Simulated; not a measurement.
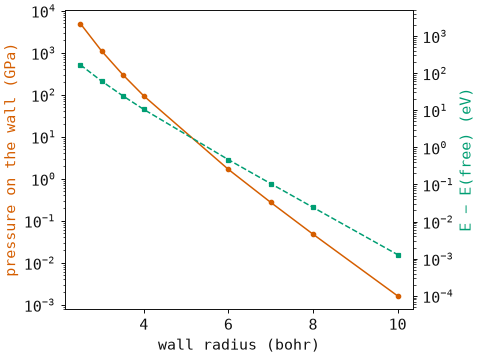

System: the neutral roentgenium atom, configuration [Rn] 5f14 6d10 7s1 (high spin). It is put inside a hard spherical wall of varying radius. The calculation used the in-house radial solver at this level: scalar-relativistic Kohn-Sham, PBE, spin-polarised, spherical densities, finite nucleus. The plot shows the pressure on the wall (left axis) and the energy above the free species (right axis).

Q: Read the pressure and the energy cost of confinement.

A: The pressure grows from 0.0016 GPa at 10 bohr through 1.7 GPa at 6 bohr to 4900 GPa at 2.5 bohr, and the energy above the free species from 0.00129 eV through 0.465 eV to 166.8 eV. The pressure is −dE/dV with V = 4πR³/3.

Cost: 9 timed runs behind this took 0.43 to 0.51 s of wall time each (median 0.47 s), on one thread (processor not recorded).
